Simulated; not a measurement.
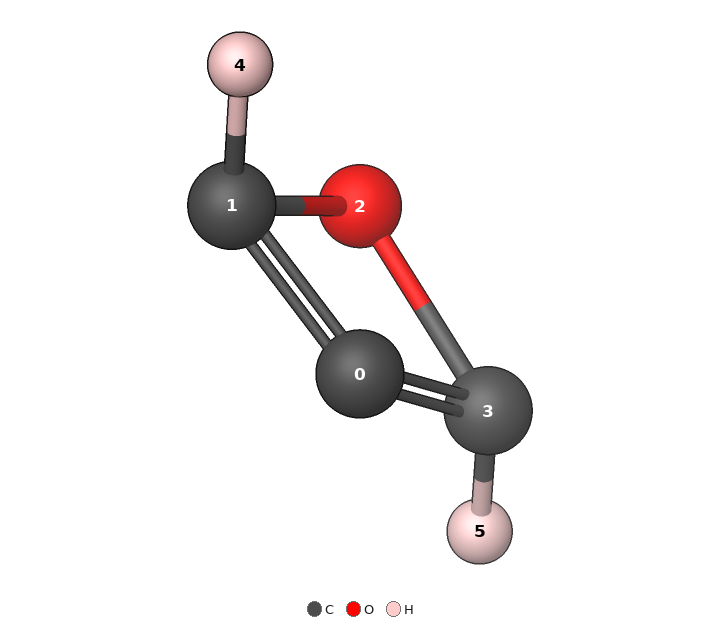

The structure as it stands in the input. Atoms are numbered from 0, in the order of the input.

The calculation was set up as follows.

```yaml
crystal:
  periodic: [false, false, false]
  atoms:
    - {symbol: C, position_ang: [0.257726, 0.630011, 0.260394]}
    - {symbol: C, position_ang: [0.769620, 0.161388, -0.880042]}
    - {symbol: O, position_ang: [-0.301467, -0.798713, -0.337396]}
    - {symbol: C, position_ang: [-0.693289, -0.024012, 0.931673]}
    - {symbol: H, position_ang: [1.747868, -0.248491, -1.086285]}
    - {symbol: H, position_ang: [-1.738358, 0.215818, 1.065457]}
basis:
  gaussian: {orbitals: "6-31G*"}
hamiltonian: {xc: {name: revPBE}}
md: {timestep: 2 fs, n_steps: 30, ensemble: nve, temperature: 700, initial_velocities: maxwell_boltzmann, seed: 52}
```

Command:

```sh
dft run in.yaml --threads 2 --pin off --events-out ev --progress --plain --max-ram 4352MiB
```

What the program printed (its end):

```
mean field -5181.30671296 eV, -190.4095096855 hartree, gradient 1.3e-5 eV, S^2 0.000000; 1 other end points of the search recorded, 0 dependent functions left out
the calculation of the forces begins
reference -5181.30673522 eV, -190.4095105034 hartree; 14, 14 occupied and 50, 50 virtual orbitals, 708 factors
md step    30: t =    60.00 fs  T =   555.3 K  F+E_penalty+E_count = -5181.30671296 eV  E_kin = 0.287109 eV  conserved = -5181.01960382 eV  (49 SCF iters)
Total energy: -5181.30673522 eV, -190.4095105034 hartree
Atom 0 at     0.243788     0.671776     0.283275 Å, force     1.588734    -0.458171    -1.770188 eV/Å
Atom 1 at     0.745145     0.119298    -0.886744 Å, force    -1.600596     1.578824     1.449248 eV/Å
Atom 2 at    -0.270759    -0.807678    -0.393116 Å, force    -0.782482    -0.287324     0.622207 eV/Å
Atom 3 at    -0.692014    -0.021477     1.010833 Å, force    -0.553916    -0.153827    -0.224658 eV/Å
Atom 4 at     1.677580    -0.277443    -1.143504 Å, force     1.757139    -0.450588    -0.446822 eV/Å
Atom 5 at    -1.712935     0.360719     0.871032 Å, force    -0.408879    -0.228914     0.370213 eV/Å
Dipole moment:     0.097922     0.188503    -0.061781 e Å
```

Self-consistency was reached.

The run behind this (6 atoms in its input) took 19 s of wall time on 2 threads of Arm Neoverse V2. The host was shared, and the program was a development build.
